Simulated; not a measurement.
**AlF2H4NSe: two geometries relaxed**

Are the two ends of the reaction (exchange4) separate minima, and which lies lower? Each is relaxed from a guess. Meant to form: Al1–Se6, H5–N2; to break: Al1–N2, H5–Se6. The start is a guess near the saddle point, from which both ends are pulled out.

Method: RKS revPBE/def2-SVP.

### Step 1. The system as given

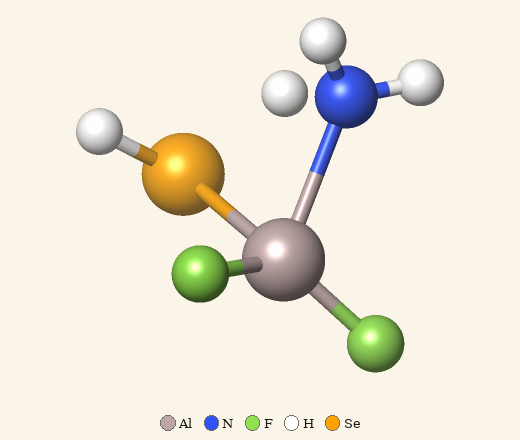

Start, viewed from a chosen angle; aluminium light grey, nitrogen blue, fluorine green, hydrogen white, selenium orange.

Coordinates:

```xyz
9

Al   -0.5926   -0.9168    0.6544
N    -0.5502    1.1380   -0.2330
F    -1.2463   -2.0012   -0.3920
F    -0.9435   -0.8348    2.2560
H     0.7557    0.8607   -0.2855
Se    2.1370   -0.5281    0.0884
H    -0.8806    1.3263   -1.1710
H    -0.6762    1.9578    0.3480
H     1.9966   -1.0019   -1.2653
```

### Step 2. A restrained relaxation towards end A

Springs on the bonds that form and break draw the guess towards this end; the thresholds are loose.

input.yaml reads:

```yaml
crystal:
  periodic: [false, false, false]
  atoms:
    - { symbol: Al, position_ang: [-0.5926, -0.9168, 0.6544] }
    - { symbol: "N", position_ang: [-0.5502, 1.138, -0.233] }
    - { symbol: F, position_ang: [-1.2463, -2.0012, -0.392] }
    - { symbol: F, position_ang: [-0.9435, -0.8348, 2.256] }
    - { symbol: H, position_ang: [0.7557, 0.8607, -0.2855] }
    - { symbol: Se, position_ang: [2.137, -0.5281, 0.0884] }
    - { symbol: H, position_ang: [-0.8806, 1.3263, -1.171] }
    - { symbol: H, position_ang: [-0.6762, 1.9578, 0.348] }
    - { symbol: H, position_ang: [1.9966, -1.0019, -1.2653] }
basis:
  gaussian: { orbitals: def2-SVP }
hamiltonian:
  xc: revpbe
relax:
  f_tol: 0.15
  max_steps: 25
  restrain:
    - { distance: [0, 5], at: 3.71, k: 30.0 }
    - { distance: [4, 1], at: 2.32, k: 30.0 }
    - { distance: [0, 1], at: 1.92, k: 30.0 }
    - { distance: [4, 5], at: 1.51, k: 30.0 }
output:
  orbitals: {}
```

Command:

```sh
$ dft run input.yaml --threads 2 --pin off --max-ram 3072MiB --backend cpu --events-out ev --progress --plain --runs-dir out
```

The program printed, shortened:

```text
Warning: RAYON_NUM_THREADS=2 ignored (pool sized by the plan → 2); use --threads N
[...]
Functional definition: revPBE
[...]
1239 factors; their error is unknown
[...]
mean field -78915.71662273 eV, -2900.0990948912 hartree, gradient 4.5e-5 eV, S^2 0.000000; 0 other end points of the search recorded, 0 dependent functions left out
[...]
reference -78915.71667402 eV, -2900.0990967764 hartree; 38, 38 occupied and 74, 74 virtual orbitals, 1239 factors
relax step   1: F+E_penalty+E_count = -78915.71662273 eV  Δ(F+E_penalty+E_count) = +0.000e0 eV  max|allowed force component| = 2.626e0 eV/Å  E_restraint = 31.58627002 eV  max|allowed force component, restraints' pulls added| = 3.667e1 eV/Å  Δτ_max = 0.0000 Å  (29 SCF iters, accepted)
[...]
relax step   3: F+E_penalty+E_count = -78915.12453895 eV  Δ(F+E_penalty+E_count) = +1.585e-2 eV  max|allowed force component| = 3.426e0 eV/Å  E_restraint = 5.41201653 eV  max|allowed force component, restraints' pulls added| = 1.483e1 eV/Å  Δτ_max = 0.1949 Å  (34 SCF iters, accepted)
[...]
relax step   5: F+E_penalty+E_count = -78915.52848640 eV  Δ(F+E_penalty+E_count) = -1.442e-1 eV  max|allowed force component| = 1.258e0 eV/Å  E_restraint = 0.05658009 eV  max|allowed force component, restraints' pulls added| = 7.947e-1 eV/Å  Δτ_max = 0.1946 Å  (35 SCF iters, accepted)
[...]
relax step   9: F+E_penalty+E_count = -78915.57516497 eV  Δ(F+E_penalty+E_count) = -7.013e-3 eV  max|allowed force component| = 1.317e0 eV/Å  E_restraint = 0.03737678 eV  max|allowed force component, restraints' pulls added| = 4.332e-2 eV/Å  Δτ_max = 0.1595 Å  (29 SCF iters, accepted)
  distance Al 0 - Se 5 = 3.7034 Å
  distance H 4 - N 1 = 2.3200 Å
  distance Al 0 - N 1 = 1.8706 Å
  distance H 4 - Se 5 = 1.5072 Å
1239 factors; their error is unknown
[...]
mean field -78915.57516497 eV, -2900.0938964145 hartree, gradient 7.7e-6 eV, S^2 0.000000; 1 other end points of the search recorded, 0 dependent functions left out
[...]
reference -78915.57521808 eV, -2900.0938983663 hartree; 38, 38 occupied and 74, 74 virtual orbitals, 1239 factors
Total energy: -78915.57521808 eV, -2900.0938983663 hartree
Atom 0 at    -1.057868    -0.622910     0.640439 Å, force     0.369980     1.312521    -0.692836 eV/Å
Atom 1 at    -0.826263     1.065391    -0.131002 Å, force    -0.176157    -1.317252     0.631737 eV/Å
Atom 2 at    -1.337958    -1.945437    -0.349617 Å, force    -0.011883     0.013174     0.009087 eV/Å
Atom 3 at    -1.109961    -0.783167     2.306858 Å, force     0.022711     0.012027    -0.005792 eV/Å
Atom 4 at     1.428625     0.546125    -0.298716 Å, force     0.049479    -0.031772     0.040788 eV/Å
Atom 5 at     2.569076    -0.414441    -0.078743 Å, force    -0.232303     0.029606    -0.003796 eV/Å
Atom 6 at    -1.099385     1.250904    -1.099893 Å, force    -0.012604    -0.008668    -0.003382 eV/Å
Atom 7 at    -0.905100     1.918556     0.429577 Å, force    -0.009048     0.002794    -0.005016 eV/Å
Atom 8 at     2.338736    -1.015021    -1.418902 Å, force    -0.000175    -0.012432     0.029210 eV/Å
Dipole moment:    -0.117114     0.496858    -0.327421 e Å
```

Wall time 24 s (2 threads of Arm Neoverse V1, shared host); peak memory 0.15 GiB.

The steps of the relaxation:

```
step  energy from step 1 (eV)  largest force component (eV/Å)
   1                   0.0000                          2.6261
   2                   0.5762                          3.1436
   3                   0.5921                          3.4261
   4                   0.3323                          2.2024
   5                   0.1881                          1.2582
   6                   0.1817                          1.1460
   7                   0.1513                          1.8085
   8                   0.1485                          1.3254
   9                   0.1415                          1.3173
```

Step 1 is the start. Energies and forces in the table leave out the springs, which the log lists apart; the run stops on the force with the springs' pull added.

After: Bond lengths: Al1–N2 1.871 Å, Al1–F3 1.676 Å, Al1–F4 1.675 Å, H5–Se6 1.507 Å, N2–H7 1.024 Å, N2–H8 1.024 Å, Se6–H9 1.487 Å. Angles: Al1–N2–H7 121.4°, Al1–N2–H8 121.1°, H7–N2–H8 110.3°, N2–Al1–F3 119.3°, N2–Al1–F4 120.0°, F3–Al1–F4 120.5°, H5–Se6–H9 90.5°.

Pairs that crossed the distance rule for bonds on the way: came closer H5–Se6; moved apart Al1–Se6.

### Step 3. End point A

It starts where the restrained run ended.

input.yaml reads:

```yaml
crystal:
  periodic: [false, false, false]
  atoms:
    - { symbol: Al, position_ang: [-1.057868, -0.62291, 0.640439] }
    - { symbol: "N", position_ang: [-0.826263, 1.065391, -0.131002] }
    - { symbol: F, position_ang: [-1.337958, -1.945437, -0.349617] }
    - { symbol: F, position_ang: [-1.109961, -0.783167, 2.306858] }
    - { symbol: H, position_ang: [1.428625, 0.546125, -0.298716] }
    - { symbol: Se, position_ang: [2.569076, -0.414441, -0.078743] }
    - { symbol: H, position_ang: [-1.099385, 1.250904, -1.099893] }
    - { symbol: H, position_ang: [-0.9051, 1.918556, 0.429577] }
    - { symbol: H, position_ang: [2.338736, -1.015021, -1.418902] }
basis:
  gaussian: { orbitals: def2-SVP }
hamiltonian:
  xc: revpbe
relax:
  f_tol: 0.03
  max_steps: 50
output:
  orbitals: {}
```

Command:

```sh
$ dft run input.yaml --threads 2 --pin off --max-ram 3072MiB --backend cpu --events-out ev --progress --plain --runs-dir out
```

The program printed, shortened:

```text
Warning: RAYON_NUM_THREADS=2 ignored (pool sized by the plan → 2); use --threads N
[...]
Functional definition: revPBE
[...]
1239 factors; their error is unknown
[...]
mean field -78915.57515160 eV, -2900.0938959233 hartree, gradient 3.6e-5 eV, S^2 0.000000; 0 other end points of the search recorded, 0 dependent functions left out
[...]
reference -78915.57520482 eV, -2900.0938978790 hartree; 38, 38 occupied and 74, 74 virtual orbitals, 1239 factors
relax step   1: F+E_penalty+E_count = -78915.57515160 eV  Δ(F+E_penalty+E_count) = +0.000e0 eV  max|allowed force component| = 1.317e0 eV/Å  Δτ_max = 0.0000 Å  (29 SCF iters, accepted)
[...]
relax step   5: F+E_penalty+E_count = -78915.87939757 eV  Δ(F+E_penalty+E_count) = -1.639e-3 eV  max|allowed force component| = 4.067e-1 eV/Å  Δτ_max = 0.1926 Å  (29 SCF iters, accepted)
[...]
Total energy: -78917.27961916 eV, -2900.1565339509 hartree
Atom 0 at    -0.123407    -0.778905     0.472298 Å, force    -0.024405    -0.015296    -0.017669 eV/Å
Atom 1 at    -0.532241     1.137179    -0.177223 Å, force     0.006401     0.012248     0.011862 eV/Å
Atom 2 at    -1.098305    -1.618325    -0.636667 Å, force     0.006291     0.009137     0.008956 eV/Å
Atom 3 at    -0.711702    -0.608787     2.055430 Å, force     0.006324     0.001911    -0.004152 eV/Å
Atom 4 at     0.327413     1.630308    -0.460101 Å, force    -0.000707    -0.001863    -0.001459 eV/Å
Atom 5 at     2.219849    -1.032689     0.271073 Å, force     0.015779     0.004743     0.005840 eV/Å
Atom 6 at    -1.175578     1.130516    -0.982532 Å, force    -0.003744    -0.004825    -0.001278 eV/Å
Atom 7 at    -0.977532     1.683679     0.575399 Å, force     0.000283    -0.004471    -0.004300 eV/Å
Atom 8 at     2.071406    -1.542975    -1.117677 Å, force    -0.006223    -0.001584     0.002199 eV/Å
Dipole moment:    -0.240558     1.147580    -0.514715 e Å
```

Wall time 50 s (2 threads of Arm Neoverse V1, shared host); peak memory 0.15 GiB.

Step by step:

```
step  energy from step 1 (eV)  largest force component (eV/Å)
   1                   0.0000                          1.3171
   2                  -0.1214                          0.4489
   3                  -0.2264                          0.3114
   4                  -0.3026                          0.6869
   5                  -0.3042                          0.4067
   6                  -0.3406                          0.3080
   7                  -0.3575                          0.2739
   8                  -0.4795                          0.9035
   9                  -0.8614                          1.3968
  10                  -1.3075                          0.8458
  11                  -1.4603                          1.5920
 12x                  -1.4289                          3.2957
  13                  -1.5837                          0.5647
  14                  -1.6394                          0.3025
  15                  -1.6809                          0.1938
  16                  -1.6960                          0.1643
  17                  -1.7021                          0.1953
  18                  -1.7042                          0.0337
  19                  -1.7044                          0.0244
```

Step 1 is the start. 1 step was tried and not accepted (marked x).

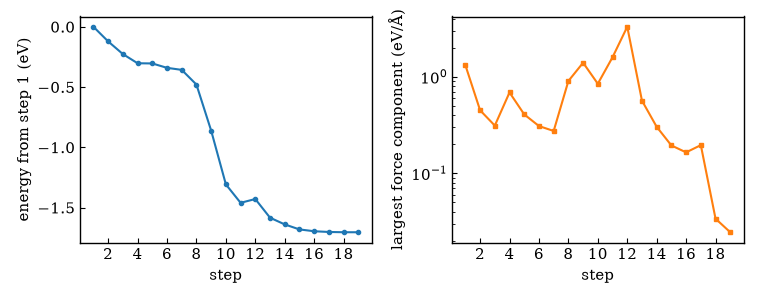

How energy and force went from step to step.

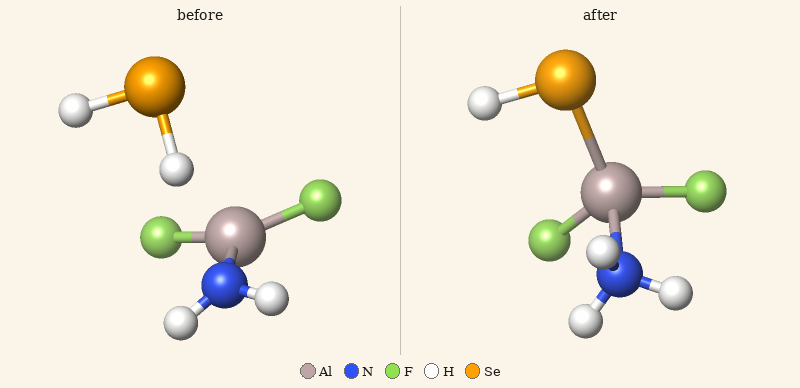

Before and after, at one scale.

After: Bond lengths: Al1–N2 2.064 Å, Al1–F3 1.698 Å, Al1–F4 1.697 Å, N2–H5 1.031 Å, Al1–Se6 2.366 Å, N2–H7 1.031 Å, N2–H8 1.031 Å, Se6–H9 1.487 Å. Angles: Al1–N2–H5 111.4°, Al1–N2–H7 111.3°, Al1–N2–H8 110.4°, H5–N2–H7 108.0°, H5–N2–H8 107.9°, H7–N2–H8 107.7°, N2–Al1–F3 98.0°, N2–Al1–F4 97.6°, N2–Al1–Se6 105.6°, F3–Al1–F4 117.4°, F3–Al1–Se6 117.4°, F4–Al1–Se6 115.7°, Al1–Se6–H9 91.0°.

Pairs that crossed the distance rule for bonds on the way: came closer Al1–Se6, N2–H5; moved apart H5–Se6.

[end of part 1 of 2]
